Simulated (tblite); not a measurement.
# Geometry relaxation, with input and output: C₄H₁₆BNSi (part 1 of 2)

C₄H₁₆BNSi, SMILES CC[Si](C)(C)[BH2-][NH3+], computed with GFN2-xTB geometry optimisation, gas phase (tblite 0.8.0).

It belongs to a series of runs on one base structure; here: constitutional isomer.

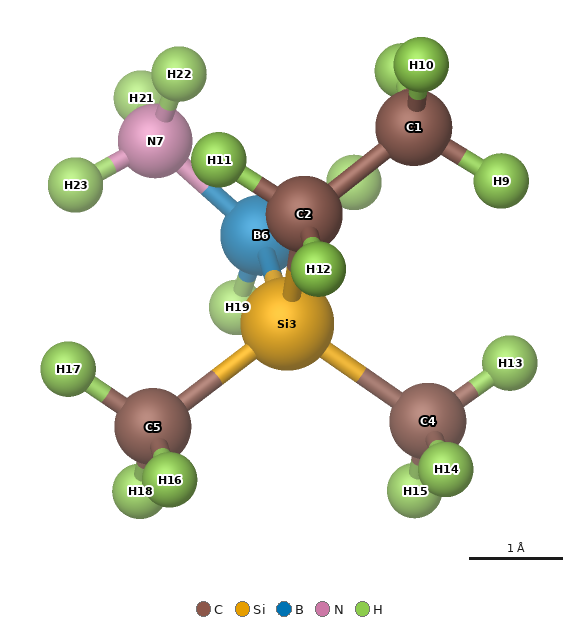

*The starting structure (ball-and-stick view, seen at a tilt; atoms are numbered from 1 in the order of the input).*

**The input**
```
{"job": {"kind": "relax", "xc": "GFN2-xTB", "basis": "xTB"}, "charge": 0, "multiplicity": 1}
C     -0.475800     2.182300     0.940600
C     -0.822100     1.367000    -0.306900
Si    -0.404600    -0.459600    -0.052500
C     -1.415800    -1.142600     1.351500
C     -0.860200    -1.383500    -1.607500
B      1.487700    -0.714500     0.319500
N      2.360900     0.000200    -0.730900
H      0.604200     2.117600     1.182600
H     -1.072800     1.831200     1.813100
H     -0.736800     3.249700     0.758100
H     -0.242600     1.744300    -1.165800
H     -1.903700     1.455100    -0.522000
H     -1.122800    -0.652800     2.316600
H     -2.489300    -0.973400     1.168500
H     -1.232100    -2.231900     1.445000
H     -1.948200    -1.271800    -1.798100
H     -0.286500    -0.962900    -2.466600
H     -0.612800    -2.461500    -1.490900
H      1.730600    -1.878800     0.319700
H      1.741300    -0.278100     1.411500
H      3.363600    -0.189700    -0.521100
H      2.196500     1.031000    -0.684500
H      2.136300    -0.350400    -1.669800
```

The first line tells a small driver script what to run in tblite; the rest is the geometry in Å.

Run on 1 CPU thread, shared host.

Launched with:
```bash
OMP_NUM_THREADS=1 python <driver script> task.json out
```

**Output**
```
step      E/eV     max force
  0    -613.71850    2.139
  1    -613.93893    0.849
  2    -614.00568    0.477
  3    -614.04543    0.477
  4    -614.09445    0.371
  5    -614.12297    0.343
  6    -614.14669    0.341
  7    -614.16437    0.288
  8    -614.17526    0.240
  9    -614.18132    0.160
 10    -614.18556    0.126
 11    -614.18855    0.153
 12    -614.19050    0.113
 13    -614.19193    0.087
 14    -614.19365    0.121
 15    -614.19661    0.168
 16    -614.20131    0.252
 17    -614.20703    0.236
 18    -614.21199    0.194
 19    -614.21526    0.144
 20    -614.21749    0.131
 21    -614.21947    0.141
 22    -614.22090    0.080
 23    -614.22185    0.080
 24    -614.22267    0.078
 25    -614.22338    0.086
 26    -614.22381    0.056
 27    -614.22403    0.032
 28    -614.22417    0.027
 29    -614.22432    0.038
 30    -614.22447    0.037
 31    -614.22463    0.031
 32    -614.22481    0.035
 33    -614.22503    0.042
 34    -614.22525    0.039
 35    -614.22543    0.029
 36    -614.22556    0.034
 37    -614.22572    0.033
 38    -614.22592    0.047
 39    -614.22617    0.049
 40    -614.22639    0.036
 41    -614.22658    0.036
 42    -614.22677    0.031
 43    -614.22695    0.030
 44    -614.22712    0.026
 45    -614.22725    0.020
 46    -614.22735    0.021
 47    -614.22746    0.027
 48    -614.22759    0.033
 49    -614.22774    0.041
 50    -614.22788    0.031
 51    -614.22800    0.029
 52    -614.22809    0.025
 53    -614.22819    0.030
 54    -614.22829    0.033
 55    -614.22837    0.019
 56    -614.22841    0.011
 57    -614.22843    0.009
```

**Trajectory as extended XYZ (Å, eV, eV/Å), 21 of the 58 frames kept, from step=0 to step=57**
```
23
Properties=species:S:1:pos:R:3:forces:R:3 step=0 energy=-613.71850
C    -0.4758    2.1823    0.9406   -0.3130   0.5160   0.0740
C    -0.8221    1.3670   -0.3069   -0.3410   0.3160   0.0370
Si   -0.4046   -0.4596   -0.0525    1.0210   0.1330   0.3120
C    -1.4158   -1.1426    1.3515   -0.7220  -0.3430   1.2150
C    -0.8602   -1.3835   -1.6075   -0.5170  -0.5050  -1.1420
B     1.4877   -0.7145    0.3195   -0.6220  -0.6660   1.4720
N     2.3609    0.0002   -0.7309    1.5580   1.1750  -0.8760
H     0.6042    2.1176    1.1826   -0.7350  -0.0100  -0.0800
H    -1.0728    1.8312    1.8131    0.5690   0.2470  -0.6660
H    -0.7368    3.2497    0.7581    0.2540  -0.5690   0.2910
H    -0.2426    1.7443   -1.1658   -0.4420   0.1170   0.1900
H    -1.9037    1.4551   -0.5220    0.5690   0.2980  -0.0480
H    -1.1228   -0.6528    2.3166   -0.4180  -0.5840  -0.8640
H    -2.4893   -0.9734    1.1685    0.3580  -0.2120   0.3870
H    -1.2321   -2.2319    1.4450   -0.2420   0.7470   0.0900
H    -1.9482   -1.2718   -1.7981    0.7950  -0.2920  -0.2330
H    -0.2865   -0.9629   -2.4666   -0.6450  -0.5500   0.4310
H    -0.6128   -2.4615   -1.4909   -0.2820   0.8540  -0.3160
H     1.7306   -1.8788    0.3197    0.3560  -0.1690  -0.1200
H     1.7413   -0.2781    1.4115    0.3320   0.0630  -0.1060
H     3.3636   -0.1897   -0.5211   -0.8370   0.2600  -0.3290
H     2.1965    1.0310   -0.6845    0.1640  -1.0740  -0.1520
H     2.1363   -0.3504   -1.6698    0.1390   0.2480   0.4330
23
Properties=species:S:1:pos:R:3:forces:R:3 step=3 energy=-614.04543
C    -0.4864    2.1962    0.9337   -0.0260   0.0010  -0.1200
C    -0.8271    1.3767   -0.2997    0.0290  -0.1200  -0.0320
Si   -0.3822   -0.4634   -0.0404   -0.0980  -0.0500   0.0390
C    -1.4381   -1.1500    1.3750   -0.0080   0.0750  -0.2600
C    -0.8729   -1.3897   -1.6307    0.0200   0.2000   0.2490
B     1.4822   -0.7418    0.3758    0.2580  -0.0870   0.0180
N     2.3992    0.0240   -0.7552   -0.1790  -0.2340   0.2140
H     0.5696    2.1175    1.1789    0.0230  -0.0060  -0.0040
H    -1.0505    1.8412    1.7877   -0.0600  -0.0200   0.0630
H    -0.7275    3.2391    0.7724   -0.0200   0.2940   0.0580
H    -0.2668    1.7548   -1.1582   -0.1330   0.1640  -0.0380
H    -1.8853    1.4739   -0.5272   -0.0510   0.1800  -0.0580
H    -1.1424   -0.6749    2.2962   -0.1090  -0.0040   0.2490
H    -2.4867   -0.9841    1.1913   -0.3360  -0.0660   0.1960
H    -1.2456   -2.2089    1.4553   -0.1190  -0.1680   0.1540
H    -1.9273   -1.2874   -1.8185   -0.2220  -0.1040  -0.2760
H    -0.3144   -0.9881   -2.4630   -0.0600  -0.0710  -0.3380
H    -0.6261   -2.4335   -1.5102   -0.0550  -0.1500  -0.1550
H     1.7549   -1.8918    0.3148    0.3330  -0.1740   0.0310
H     1.7663   -0.2718    1.4178    0.3800   0.0770   0.2780
H     3.3575   -0.1802   -0.5329    0.3860   0.0490  -0.0710
H     2.2020    1.0099   -0.6921    0.0160   0.2180  -0.0550
H     2.1427   -0.3408   -1.6607    0.0320  -0.0030  -0.1420
23
Properties=species:S:1:pos:R:3:forces:R:3 step=6 energy=-614.14669
C    -0.4962    2.2094    0.9202    0.0500   0.0470   0.1700
C    -0.8301    1.3752   -0.3022   -0.0750   0.1740  -0.0820
Si   -0.3745   -0.4716   -0.0267    0.0180   0.0030  -0.0310
C    -1.4620   -1.1500    1.3708   -0.1430  -0.0880   0.2280
C    -0.8830   -1.3766   -1.6304   -0.0780  -0.1620  -0.2900
B     1.5143   -0.7687    0.4175    0.1430   0.1340  -0.1640
N     2.4110    0.0158   -0.7459    0.0700   0.0140   0.0230
H     0.5535    2.1174    1.1750    0.1960   0.0390  -0.0280
H    -1.0467    1.8459    1.7793   -0.1750   0.0080   0.0800
H    -0.7241    3.2670    0.7883   -0.0340  -0.0060  -0.0600
H    -0.2974    1.7831   -1.1613    0.1220   0.0170  -0.1280
H    -1.8828    1.5079   -0.5377   -0.1610  -0.0770   0.0250
H    -1.1726   -0.6916    2.3107   -0.0740   0.0440   0.0480
H    -2.5267   -1.0008    1.2326   -0.0770  -0.0140  -0.0010
H    -1.2729   -2.2124    1.4813   -0.1020  -0.0660  -0.0090
H    -1.9390   -1.3104   -1.8659   -0.0650   0.0610   0.0490
H    -0.3433   -1.0140   -2.5008    0.0180   0.0940  -0.0460
H    -0.6436   -2.4307   -1.5422   -0.0120  -0.0650   0.0400
H     1.8183   -1.9201    0.3190    0.1740   0.1150   0.1560
H     1.8356   -0.2632    1.4531    0.1690  -0.1890  -0.0830
H     3.3930   -0.1634   -0.5549   -0.0800   0.0900  -0.1080
H     2.2107    1.0124   -0.7040    0.0540  -0.1490   0.0490
H     2.1537   -0.3337   -1.6656    0.0600  -0.0250   0.1590
23
Properties=species:S:1:pos:R:3:forces:R:3 step=9 energy=-614.18132
C    -0.4951    2.2170    0.9284   -0.0090  -0.0290  -0.0540
C    -0.8364    1.3893   -0.3090    0.0290  -0.0220   0.0600
Si   -0.3753   -0.4760   -0.0257   -0.0580  -0.0350  -0.0140
C    -1.4821   -1.1566    1.3850    0.0060   0.0080  -0.0270
C    -0.8921   -1.3839   -1.6516    0.0110   0.0080   0.0320
B     1.5401   -0.7656    0.4150   -0.0800  -0.0070   0.0050
N     2.4199    0.0120   -0.7390    0.0820   0.0520  -0.0700
H     0.5646    2.1223    1.1709   -0.1010   0.0450  -0.0040
H    -1.0619    1.8500    1.7832    0.0400   0.0800  -0.0750
H    -0.7259    3.2764    0.7889    0.0190  -0.0970   0.0110
H    -0.2977    1.7952   -1.1734   -0.0220  -0.0290   0.0610
H    -1.8970    1.5126   -0.5384    0.0540  -0.0450   0.0470
H    -1.1922   -0.6926    2.3240   -0.0740  -0.0120  -0.0100
H    -2.5503   -1.0083    1.2477    0.0430  -0.0020  -0.0240
H    -1.2951   -2.2221    1.4911   -0.0910   0.0230   0.0110
H    -1.9519   -1.3123   -1.8788    0.0320   0.0380   0.0560
H    -0.3517   -1.0135   -2.5216   -0.0310   0.0170   0.0360
H    -0.6516   -2.4386   -1.5515   -0.0320   0.0120  -0.0370
H     1.8612   -1.9169    0.3373    0.0740   0.1230   0.0540
H     1.8800   -0.2801    1.4569    0.0540  -0.0910  -0.1200
H     3.4056   -0.1490   -0.5728    0.0990   0.0120  -0.0030
H     2.2180    1.0043   -0.7017   -0.0210   0.0440   0.0680
H     2.1623   -0.3367   -1.6549   -0.0230  -0.0930  -0.0020
23
Properties=species:S:1:pos:R:3:forces:R:3 step=11 energy=-614.18855
C    -0.4953    2.2170    0.9275   -0.0170  -0.0250  -0.0580
C    -0.8363    1.3913   -0.3071    0.0230  -0.1510  -0.0030
Si   -0.3789   -0.4793   -0.0265    0.0180  -0.0070   0.0240
C    -1.4870   -1.1579    1.3876    0.0230   0.0290  -0.0850
C    -0.8939   -1.3858   -1.6557    0.0180   0.0600   0.1130
B     1.5411   -0.7644    0.4133   -0.0230  -0.0010  -0.0490
N     2.4281    0.0148   -0.7423   -0.0030  -0.0070   0.0020
H     0.5617    2.1267    1.1697   -0.0060   0.0070   0.0260
H    -1.0638    1.8563    1.7798    0.0040   0.0130   0.0160
H    -0.7253    3.2722    0.7892   -0.0140   0.0550  -0.0290
H    -0.2985    1.7958   -1.1726   -0.0270  -0.0290   0.0570
H    -1.8973    1.5098   -0.5349    0.0420  -0.0240   0.0370
H    -1.2023   -0.6933    2.3266   -0.0380  -0.0010   0.0130
H    -2.5532   -1.0100    1.2490   -0.0240   0.0250  -0.0470
H    -1.3070   -2.2232    1.4940   -0.0500  -0.0190   0.0200
H    -1.9531   -1.3095   -1.8772   -0.0130   0.0280   0.0310
H    -0.3556   -1.0114   -2.5238   -0.0130   0.0130   0.0140
H    -0.6558   -2.4401   -1.5559   -0.0210  -0.0130  -0.0470
H     1.8770   -1.9072    0.3459    0.0390  -0.0040  -0.0170
H     1.8946   -0.2911    1.4490    0.0190   0.0300   0.0000
H     3.4144   -0.1443   -0.5777    0.0780   0.0130  -0.0030
H     2.2185    1.0045   -0.6962   -0.0090   0.0500   0.0140
H     2.1631   -0.3439   -1.6514   -0.0060  -0.0410  -0.0290
23
Properties=species:S:1:pos:R:3:forces:R:3 step=14 energy=-614.19365
C    -0.4970    2.2156    0.9229    0.0080   0.0300   0.0550
C    -0.8342    1.3790   -0.3047   -0.0040   0.0490   0.0360
Si   -0.3767   -0.4836   -0.0234    0.0730  -0.0410   0.0380
C    -1.4899   -1.1572    1.3836   -0.0530  -0.0270   0.0440
C    -0.8942   -1.3827   -1.6493   -0.0220  -0.0250  -0.0370
B     1.5425   -0.7636    0.4083    0.1180  -0.0070   0.0260
N     2.4348    0.0171   -0.7454   -0.0010  -0.0040   0.0040
H     0.5589    2.1303    1.1718    0.0120  -0.0040   0.0090
H    -1.0644    1.8620    1.7790   -0.0120  -0.0030   0.0170
H    -0.7266    3.2731    0.7843   -0.0140  -0.0220  -0.0670
H    -0.3011    1.7914   -1.1667    0.0180  -0.0500  -0.0250
H    -1.8937    1.5034   -0.5285   -0.0250  -0.0600   0.0070
H    -1.2135   -0.6943    2.3274   -0.0230  -0.0020  -0.0260
H    -2.5564   -1.0073    1.2426   -0.0080   0.0390  -0.0690
H    -1.3206   -2.2245    1.4974   -0.0240   0.0060  -0.0050
H    -1.9540   -1.3036   -1.8708   -0.0050   0.0350   0.0480
H    -0.3601   -1.0082   -2.5212   -0.0090   0.0270   0.0400
H    -0.6612   -2.4405   -1.5639   -0.0160   0.0180  -0.0100
H     1.8908   -1.9020    0.3483    0.0050  -0.0460  -0.0510
H     1.9046   -0.2937    1.4431   -0.0190   0.0620   0.0140
H     3.4248   -0.1389   -0.5821   -0.0510   0.0290  -0.0240
H     2.2186    1.0070   -0.6921    0.0180  -0.0450  -0.0430
H     2.1641   -0.3517   -1.6505    0.0340   0.0410   0.0190
23
Properties=species:S:1:pos:R:3:forces:R:3 step=17 energy=-614.20703
C    -0.5003    2.2175    0.9222    0.0240   0.0180   0.0740
C    -0.8273    1.3481   -0.2883    0.0050   0.2210   0.0820
Si   -0.3501   -0.5071   -0.0027   -0.0420  -0.0220  -0.0020
C    -1.5107   -1.1601    1.3768   -0.0380  -0.0360   0.0730
C    -0.8994   -1.3762   -1.6326   -0.0180  -0.0650  -0.1190
B     1.5787   -0.7634    0.3976    0.0250  -0.0900   0.2000
N     2.4510    0.0200   -0.7505    0.0300   0.0270  -0.0390
H     0.5559    2.1400    1.1824   -0.0530   0.0320  -0.0230
H    -1.0709    1.8777    1.7844    0.0090   0.0570  -0.0380
H    -0.7357    3.2737    0.7488    0.0280  -0.1830   0.0030
H    -0.3038    1.7620   -1.1544    0.0320  -0.0610  -0.0740
H    -1.8890    1.4647   -0.5061   -0.0270  -0.1040  -0.0190
H    -1.2539   -0.6965    2.3257   -0.0270   0.0090  -0.0100
H    -2.5704   -0.9861    1.2002    0.0690   0.0200  -0.0560
H    -1.3692   -2.2300    1.5068   -0.0250   0.0150  -0.0270
H    -1.9612   -1.2742   -1.8362    0.0050   0.0320   0.0560
H    -0.3744   -0.9885   -2.5032    0.0050   0.0620   0.0000
H    -0.6824   -2.4400   -1.5910   -0.0130   0.0110   0.0590
H     1.9338   -1.9015    0.3392    0.0190  -0.0120  -0.0190
H     1.9293   -0.2807    1.4319    0.0170   0.0090   0.0210
H     3.4461   -0.1149   -0.6010   -0.0370  -0.0080   0.0010
H     2.2229    1.0064   -0.6931   -0.0170  -0.0200  -0.0980
H     2.1762   -0.3640   -1.6470    0.0270   0.0910  -0.0450
23
Properties=species:S:1:pos:R:3:forces:R:3 step=20 energy=-614.21749
C    -0.5011    2.2191    0.9265   -0.0010  -0.0460  -0.0370
C    -0.8211    1.3369   -0.2715    0.0140  -0.1160  -0.0590
Si   -0.3341   -0.5256    0.0131   -0.0270   0.0310  -0.0120
C    -1.5282   -1.1643    1.3754    0.0490   0.0210  -0.0310
C    -0.9042   -1.3739   -1.6271    0.0240   0.0480   0.0350
B     1.6061   -0.7717    0.4066   -0.0960  -0.0070   0.0140
N     2.4639    0.0233   -0.7569   -0.0410  -0.0070   0.0000
H     0.5517    2.1509    1.1896    0.0400   0.0200   0.0120
H    -1.0768    1.8949    1.7878   -0.0230   0.0210   0.0340
H    -0.7408    3.2619    0.7225    0.0020   0.0460   0.0420
H    -0.3035    1.7337   -1.1512   -0.0040  -0.0080  -0.0020
H    -1.8867    1.4248   -0.4902    0.0270  -0.0320  -0.0030
H    -1.2886   -0.6969    2.3252   -0.0250   0.0100   0.0330
H    -2.5756   -0.9675    1.1615    0.0230   0.0020  -0.0230
H    -1.4101   -2.2347    1.5118   -0.0210  -0.0190  -0.0140
H    -1.9675   -1.2487   -1.8046   -0.0030   0.0020   0.0060
H    -0.3850   -0.9669   -2.4913   -0.0040   0.0230  -0.0370
H    -0.7002   -2.4398   -1.6064   -0.0030  -0.0020   0.0380
H     1.9710   -1.9044    0.3312    0.0340  -0.0060   0.0520
H     1.9527   -0.2692    1.4294    0.0570  -0.0420   0.0690
H     3.4610   -0.0974   -0.6153    0.0000  -0.0210   0.0190
H     2.2239    1.0060   -0.7052   -0.0320   0.0330  -0.0650
H     2.1885   -0.3636   -1.6509    0.0110   0.0490  -0.0700
23
Properties=species:S:1:pos:R:3:forces:R:3 step=23 energy=-614.22185
C    -0.5011    2.2154    0.9253    0.0000   0.0170  -0.0050
C    -0.8167    1.3243   -0.2694    0.0080  -0.0020   0.0100
Si   -0.3298   -0.5308    0.0184    0.0600  -0.0330   0.0290
C    -1.5304   -1.1644    1.3735   -0.0140  -0.0010   0.0060
C    -0.9038   -1.3690   -1.6235   -0.0020   0.0180   0.0110
B     1.6073   -0.7762    0.4146    0.0610   0.0340  -0.0380
N     2.4642    0.0250   -0.7610   -0.0410   0.0030  -0.0070
H     0.5526    2.1573    1.1931   -0.0080  -0.0170  -0.0040
H    -1.0804    1.9045    1.7911    0.0150  -0.0190  -0.0200
H    -0.7418    3.2584    0.7174    0.0010   0.0180   0.0050
H    -0.3032    1.7205   -1.1513   -0.0030   0.0000   0.0000
H    -1.8830    1.4039   -0.4852    0.0070  -0.0060  -0.0140
H    -1.3049   -0.6963    2.3275   -0.0100  -0.0160  -0.0040
H    -2.5726   -0.9597    1.1426   -0.0030   0.0040  -0.0090
H    -1.4278   -2.2371    1.5109    0.0040   0.0140  -0.0080
H    -1.9687   -1.2382   -1.7906    0.0120  -0.0030  -0.0100
H    -0.3899   -0.9557   -2.4897   -0.0200  -0.0240   0.0030
H    -0.7072   -2.4376   -1.6064    0.0100   0.0470   0.0080
H     1.9876   -1.9052    0.3346   -0.0110   0.0240   0.0510
H     1.9669   -0.2710    1.4354    0.0060  -0.0580  -0.0060
H     3.4629   -0.0935   -0.6179   -0.0700   0.0000   0.0170
H     2.2202    1.0084   -0.7189   -0.0090  -0.0040  -0.0090
H     2.1950   -0.3561   -1.6608    0.0070   0.0050  -0.0070
23
Properties=species:S:1:pos:R:3:forces:R:3 step=26 energy=-614.22381
C    -0.5011    2.2154    0.9238    0.0050   0.0140   0.0090
C    -0.8132    1.3167   -0.2670    0.0060   0.0520   0.0190
Si   -0.3210   -0.5366    0.0249   -0.0130   0.0210   0.0110
C    -1.5330   -1.1644    1.3724   -0.0110  -0.0050   0.0010
C    -0.9035   -1.3637   -1.6190   -0.0020  -0.0010  -0.0030
B     1.6151   -0.7745    0.4132    0.0200  -0.0140   0.0150
N     2.4593    0.0263   -0.7641   -0.0020   0.0120  -0.0180
H     0.5524    2.1585    1.1946   -0.0140  -0.0110  -0.0120
H    -1.0806    1.9070    1.7905    0.0120  -0.0200  -0.0230
H    -0.7424    3.2591    0.7146    0.0060  -0.0200  -0.0090
H    -0.3032    1.7132   -1.1508    0.0090  -0.0040  -0.0030
H    -1.8797    1.3916   -0.4838    0.0080  -0.0090  -0.0050
H    -1.3149   -0.6978    2.3286   -0.0050  -0.0120  -0.0010
H    -2.5718   -0.9547    1.1310   -0.0040   0.0030  -0.0050
H    -1.4369   -2.2372    1.5097    0.0040  -0.0010  -0.0010
H    -1.9684   -1.2324   -1.7837   -0.0040   0.0080   0.0070
H    -0.3946   -0.9524   -2.4883    0.0040  -0.0010   0.0000
H    -0.7094   -2.4316   -1.6057    0.0170  -0.0020   0.0070
H     1.9954   -1.9028    0.3423    0.0070  -0.0100  -0.0010
H     1.9753   -0.2785    1.4374    0.0140   0.0040  -0.0100
H     3.4563   -0.0913   -0.6168   -0.0090   0.0040   0.0180
H     2.2165    1.0100   -0.7264   -0.0260   0.0100   0.0090
H     2.1986   -0.3529   -1.6672   -0.0210  -0.0180  -0.0040
23
Properties=species:S:1:pos:R:3:forces:R:3 step=28 energy=-614.22417
C    -0.5008    2.2162    0.9241    0.0020  -0.0040  -0.0060
C    -0.8123    1.3183   -0.2659    0.0040  -0.0130  -0.0150
Si   -0.3200   -0.5362    0.0266   -0.0100   0.0220  -0.0020
C    -1.5341   -1.1647    1.3723    0.0010   0.0010  -0.0070
C    -0.9036   -1.3628   -1.6185    0.0050   0.0040   0.0100
B     1.6176   -0.7749    0.4137   -0.0210  -0.0090   0.0020
N     2.4580    0.0272   -0.7655   -0.0040   0.0030  -0.0030
H     0.5518    2.1579    1.1941    0.0150  -0.0040  -0.0010
H    -1.0800    1.9059    1.7892   -0.0040  -0.0170   0.0030
H    -0.7421    3.2585    0.7139    0.0000   0.0150  -0.0040
H    -0.3026    1.7121   -1.1510    0.0110   0.0060   0.0010
H    -1.8788    1.3894   -0.4841    0.0060   0.0040   0.0000
H    -1.3168   -0.6988    2.3288   -0.0060  -0.0070   0.0060
H    -2.5720   -0.9539    1.1290   -0.0080   0.0000  -0.0030
H    -1.4379   -2.2374    1.5094    0.0000  -0.0060  -0.0030
H    -1.9686   -1.2312   -1.7825   -0.0010   0.0040   0.0080
H    -0.3952   -0.9522   -2.4883    0.0060   0.0040   0.0010
H    -0.7086   -2.4305   -1.6050    0.0110  -0.0040   0.0070
H     1.9971   -1.9031    0.3438    0.0120  -0.0150  -0.0100
H     1.9778   -0.2796    1.4374    0.0210   0.0170  -0.0010
H     3.4543   -0.0907   -0.6155    0.0020   0.0090   0.0070
H     2.2143    1.0107   -0.7273   -0.0240   0.0020   0.0050
H     2.1979   -0.3532   -1.6685   -0.0180  -0.0120   0.0030
```

Run time: the GFN2-xTB geometry optimisation behind this (23 atoms in its input) took 0.8 s of wall time on one thread of Arm Neoverse N1, with a peak memory of 0.18 GiB. The machine was shared with other jobs.
